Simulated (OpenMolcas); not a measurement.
BF: excited-state calculation (part 1 of 3)

System: BF (13768-60-0).
Method: CASPT2/ANO-XS-VDZ, DKH2 (OpenMolcas 26.06).

The geometry comes from this level: PBE0-D4/def2-TZVP.

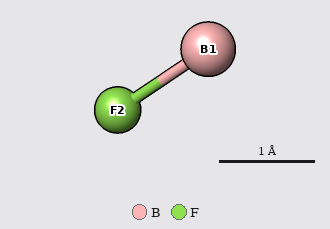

**Figure 1.** The structure (ball-and-stick view, seen at an oblique angle; atoms are numbered from 1 in the order of the input).

**The input**
```
&gateway
 coord=geom.xyz
 basis=ANO-XS-VDZ
 group=NoSym

&seward
 relativistic=R02E00

&rasscf
 fileorb=$CurrDir/step2.RasOrb
 spin=1
 nactel=10 0 0
 inactive=2
 ras2=8
 ciroot=3 3 1
 orblisting=NoCore

&caspt2
 xmultistate=all
 shift=0.2

&rassi
 nrofjobiphs=1 all
 iphnames
 JOBMIX
 ejob
```

**File geom.xyz**
```
2

B      0.000000     0.000000    -0.009350
F      0.000000     0.000000     1.253740
```

Machine: 1 thread of Arm Neoverse V1, 24 GiB of memory available, shared host.

Run as:
```bash
export MOLCAS_MEM=1860
pymolcas step9.inp > step9.log
```

**The program's output**
```
--- Start Module: gateway ---

                                              &GATEWAY

                       available to each process: 1.9 GB of memory, 1 thread

++    Symmetry information:
      ---------------------

                    Character Table for C1

                             E
                    a        1  x, y, xy, Rz, z, xz, Ry, yz, Rx, I
--

++    Basis set information:
      ----------------------

      Basis set label: B.ANO-XS...3S2P.

      Electronic valence basis set:
      ------------------
      Associated Effective Charge   5.000000 au
      Associated Actual Charge      5.000000 au
      Nuclear Model: Finite nucleus - Gaussian distribution
        Gaussian exponent, Xi/bohr**(-2):  7.11787E+08

      Shell  nPrim  nBasis  Cartesian Spherical Contaminant
         s       8       3        X
         p       4       2        X

      Basis set label: F.ANO-XS...3S2P.

      Electronic valence basis set:
      ------------------
      Associated Effective Charge   9.000000 au
      Associated Actual Charge      9.000000 au
      Nuclear Model: Finite nucleus - Gaussian distribution
        Gaussian exponent, Xi/bohr**(-2):  5.35469E+08

      Shell  nPrim  nBasis  Cartesian Spherical Contaminant
         s       8       3        X
         p       4       2        X
--

++    Molecular structure info:
      -------------------------

                    ************************************************
                    **** Cartesian Coordinates / bohr, angstrom ****
                    ************************************************

     Center  Label                x              y              z                     x              y              z
        1      B1               0.000000       0.000000      -0.017669              0.000000       0.000000      -0.009350
        2      F2               0.000000       0.000000       2.369225              0.000000       0.000000       1.253740
--

            Nuclear Potential Energy             18.85295147 au

--- Stop Module: gateway /rc=_RC_ALL_IS_WELL_ ---

--- Start Module: seward ---

                                              &SEWARD

                       available to each process: 1.9 GB of memory, 1 thread

               SEWARD will generate:
                  Multipole Moment integrals up to order  2
                  Kinetic Energy integrals
                  Nuclear Attraction integrals (finite nuclei - Gaussian type)
                  One-Electron Hamiltonian integrals
                  Velocity integrals
                  Relativistic Douglas-Kroll-Hess integrals:
                    - Parametrization         : EXP
                    - DKH order of Hamiltonian: 2
                    - DKH order of Properties : 0
                         - multipole moment operators
                         - electric potential operators
                         - contact operators
                  Orbital angular momentum around (  0.0000   0.0000   1.4935 )
                  Velocity quadrupole around (  0.0000   0.0000   1.4935 )
                  Two-Electron Repulsion integrals

                   Integrals are discarded if absolute value <: 1.00E-14
                   Integral cutoff threshold is set to       <: 1.00E-16

            Nuclear Potential Energy             18.85295147 au

      Basis set specifications :
      Symmetry species         a
      Basis functions           18

--- Stop Module: seward /rc=_RC_ALL_IS_WELL_ ---

--- Start Module: rasscf ---

                                              &RASSCF

                       available to each process: 1.9 GB of memory, 1 thread

      Header of the ONEINT file:
      --------------------------

      OrdInt status: non-squared

      Cartesian coordinates in angstrom:
      -----------------------------------------------------
      No.  Label        X            Y            Z
      -----------------------------------------------------
       1   B1         0.00000000   0.00000000  -0.00935000
       2   F2         0.00000000   0.00000000   1.25374000
      -----------------------------------------------------
      Nuclear repulsion energy =   18.85295147

++    Wave function specifications:
      -----------------------------

      Number of closed shell electrons           4
      Number of electrons in active shells      10
      Max number of holes in RAS1 space          0
      Max nr of electrons in RAS3 space          0
      Number of inactive orbitals                2
      Number of active orbitals                  8
      Number of secondary orbitals               8
      Spin quantum number                      0.0
      State symmetry                             1
--

++    Orbital specifications:
      -----------------------

      Symmetry species                           1
                                                 a
      Frozen orbitals                            0
      Inactive orbitals                          2
      Active orbitals                            8
      RAS1 orbitals                              0
      RAS2 orbitals                              8
      RAS3 orbitals                              0
      Secondary orbitals                         8
      Deleted orbitals                           0
      Number of basis functions                 18
--

++    CI expansion specifications:
      ----------------------------

      Number of CSFs                          1176
      Number of spin combinations             1596
      Number of determinants                  3136
      Number of root(s) required                 3
      Root chosen for geometry opt.              3
      CI roots used                              1     2     3
      weights                                0.333 0.333 0.333
      highest root included in the CI            3
      max. size of the explicit Hamiltonian    200
--

++    Optimization specifications:
      ----------------------------

      RASSCF algorithm: Conventional
      Maximum number of macro iterations       200
      Maximum number of SX iterations          100
      Threshold for RASSCF energy            1.000E-08
      Threshold for max MO rotation          1.000E-01
      Threshold for max BLB element          1.000E-04
      Level shift parameter                  5.000E-01
      Make Quasi-Newton update
--

      The MO-coefficients are taken from the file:
      step2.RasOrb
      Title: RASSCF average (pseudo-natural) orbitals

      Total molecular charge    0.00

      ************************************************************************************************************************
      *                                            Wave function control section                                             *
      ************************************************************************************************************************

                                         RASSCF iterations: Energy and convergence statistics
                                         ----------------------------------------------------

          iter iter root      energy       change     param      element    value   shift minimum  type update hh:mm:ss
 Nr of preliminary CI iterations:   5
        1   1    5    0  -124.04922740    0.00E+00  -4.70E-04    7  15 1  7.56E-05   0.03   0.00    SX    NO    0:00:00
        2   1    4    0  -124.04922742   -2.15E-08* -9.22E-05    4  15 1  1.61E-05   0.03   0.00    SX    NO    0:00:00
        3   1    3    0  -124.04922742   -8.64E-10  -1.98E-05    4  15 1  4.57E-06   0.03   0.00    SX    NO    0:00:00
        4   6    5    0  -124.04922918   -1.76E-06* -4.35E-04    7  15 1 -6.42E-05   0.03   0.00    SX    NO    0:00:00
        5   2    4    0  -124.04922919   -1.57E-08* -1.52E-04    7  15 1 -1.30E-05   0.03   1.36    QN   YES    0:00:00
        6   1    3    0  -124.04922920   -1.36E-09  -1.98E-05    7  15 1  4.62E-06   0.03   0.87    QN   YES    0:00:00
      Convergence after  6 iterations
        7   1    3    0  -124.04922920   -5.20E-11  -1.98E-05    7  18 1 -4.91E-07   0.03   0.87    QN   YES    0:00:00

      ************************************************************************************************************************
                                                      Wave function printout:
                       occupation of active orbitals, and spin coupling of open shells (u,d: Spin up or down)
      ************************************************************************************************************************

      Note: transformation to natural orbitals
      has been made, which may change the order of the CSFs.

      printout of CI-coefficients larger than  0.05 for root  1
      energy=    -124.216357
      conf/sym  11111111     Coeff  Weight
             1  22222000   0.96729 0.93566
             3  22220200  -0.12228 0.01495
             6  22220020  -0.12228 0.01495
            52  2u22d200  -0.05287 0.00280
            57  2u22d020  -0.05287 0.00280
           245  20222002  -0.05016 0.00252
           291  22uu2dd0  -0.05175 0.00268

      printout of CI-coefficients larger than  0.05 for root  2
      energy=    -123.965665
      conf/sym  11111111     Coeff  Weight
             2  2222ud00  -0.60463 0.36557
             4  2222u0d0  -0.77182 0.59571

      printout of CI-coefficients larger than  0.05 for root  3
      energy=    -123.965665
      conf/sym  11111111     Coeff  Weight
             2  2222ud00  -0.77182 0.59571
             4  2222u0d0   0.60463 0.36557

      Natural orbitals and occupation numbers for root  1
      sym 1:   1.999662   1.981432   1.984322   1.984322   1.922725   0.052894   0.052894   0.021749

      Natural orbitals and occupation numbers for root  2
      sym 1:   1.998928   1.969408   1.987539   1.979993   1.003853   0.025207   1.011212   0.023860

      Natural orbitals and occupation numbers for root  3
      sym 1:   1.998928   1.969408   1.979993   1.987539   1.003853   1.011212   0.025207   0.023860

      ************************************************************************************************************************
      *                                                    Final results                                                     *
      ************************************************************************************************************************

++    Final optimization conditions:
      ------------------------------

      Average CI energy                            -124.04922920
      RASSCF energy for state  3                   -123.96566524
      Super-CI energy                                -0.00000000
      RASSCF energy change                            0.00000000
      Max change in MO coefficients              -1.978E-05
      Max non-diagonal density matrix element    -1.976E-05
      Maximum BLB matrix element                 -4.907E-07
      (orbital pair   7,  18 in symmetry   1)
      Norm of electronic gradient            6.849E-02
--

      Final state energy(ies):
      ------------------------

::    RASSCF root number  1 Total energy:   -124.21635711
::    RASSCF root number  2 Total energy:   -123.96566524
::    RASSCF root number  3 Total energy:   -123.96566524

++    Molecular orbitals:
      -------------------

      Pseudonatural active orbitals and approximate occupation numbers

      Molecular orbitals for symmetry species 1: a

      Orbital                 1         2         3         4         5         6         7         8         9        10
      Energy           -26.4299   -7.7001   -1.6698   -0.9214   -0.7531   -0.7531   -0.2959    0.0680    0.0680    0.7975
      Occ. No.           2.0000    2.0000    1.9990    1.9725    1.9836    1.9836    1.3100    0.3635    0.3635    0.0244

     1 B1     1s         0.0026    0.9974   -0.0881    0.0506    0.0000   -0.0000    0.0241   -0.0000   -0.0000    0.0190
     2 B1     2s         0.0029    0.0021   -0.0181   -0.3753   -0.0000    0.0000    0.8524   -0.0000    0.0000    0.4828
     3 B1     3s         0.0002   -0.0016   -0.0055    0.0658    0.0000    0.0000    0.0782   -0.0000    0.0000   -0.2059
     4 B1     2px       -0.0000    0.0000   -0.0000    0.0000   -0.0881    0.1863   -0.0000   -0.5774    0.8285   -0.0000
     5 B1     3px       -0.0000    0.0000   -0.0000   -0.0000    0.0143   -0.0303   -0.0000   -0.0103    0.0148    0.0000
     6 B1     2py        0.0000    0.0000   -0.0000   -0.0000    0.1863    0.0881    0.0000    0.8285    0.5774   -0.0000
     7 B1     3py       -0.0000   -0.0000    0.0000    0.0000   -0.0303   -0.0143   -0.0000    0.0148    0.0103   -0.0000
     8 B1     2pz        0.0014    0.0045    0.0377   -0.1353    0.0000    0.0000   -0.4729   -0.0000    0.0000    0.8529
     9 B1     3pz        0.0003   -0.0024   -0.0098    0.1181    0.0000   -0.0000    0.0803   -0.0000   -0.0000   -0.3192
    10 F2     1s         0.9996   -0.0011    0.0164    0.0234   -0.0000   -0.0000   -0.0030    0.0000   -0.0000   -0.0706
    11 F2     2s        -0.0194    0.0612    0.9768    0.0417   -0.0000   -0.0000   -0.0760    0.0000   -0.0000   -0.5737
    12 F2     3s        -0.0012   -0.0020   -0.0166    0.0324   -0.0000    0.0000    0.0042   -0.0000   -0.0000    0.0239
    13 F2     2px        0.0000    0.0000    0.0000    0.0000   -0.3966    0.8387    0.0000    0.2609   -0.3743    0.0000
    14 F2     3px        0.0000   -0.0000    0.0000   -0.0000    0.0155   -0.0329    0.0000   -0.0155    0.0223   -0.0000
    15 F2     2py        0.0000    0.0000    0.0000   -0.0000    0.8387    0.3966   -0.0000   -0.3743   -0.2609   -0.0000
    16 F2     3py       -0.0000    0.0000   -0.0000    0.0000   -0.0329   -0.0155   -0.0000    0.0223    0.0155    0.0000
    17 F2     2pz       -0.0029    0.0146    0.1454    0.7612    0.0000   -0.0000    0.3038   -0.0000    0.0000    0.6213
    18 F2     3pz        0.0017    0.0020   -0.0001   -0.0852    0.0000    0.0000   -0.0341   -0.0000    0.0000   -0.3440
--

      Von Neumann Entropy (Root   1) =  0.43890

      Mulliken population analysis for root number:  1
      -----------------------------------------------

++    Molecular charges:
      ------------------

      Mulliken charges per centre and basis function type
      ---------------------------------------------------

                B1      F2
      1s       2.0016  1.9996
      2s       1.6503  1.9205
      2px      0.2154  1.8240
      2pz      0.5837  1.6019
      2py      0.2154  1.8240
      3s       0.0485 -0.0046
      3px     -0.0007 -0.0014
      3pz      0.1110  0.0131
      3py     -0.0007 -0.0014
      Total    4.8243  9.1757

      N-E      0.1757 -0.1757

      Total electronic charge=   14.000000

      Total            charge=   -0.000000
--

      Expectation values of various properties for root number:  1
      -----------------------------------------------------------

++    Molecular properties:
      ---------------------
```

Timing: the OpenMolcas run behind this (2 atoms in its input) took 4.8 s (wall time) on one thread of Arm Neoverse V1. The machine was shared with other jobs.
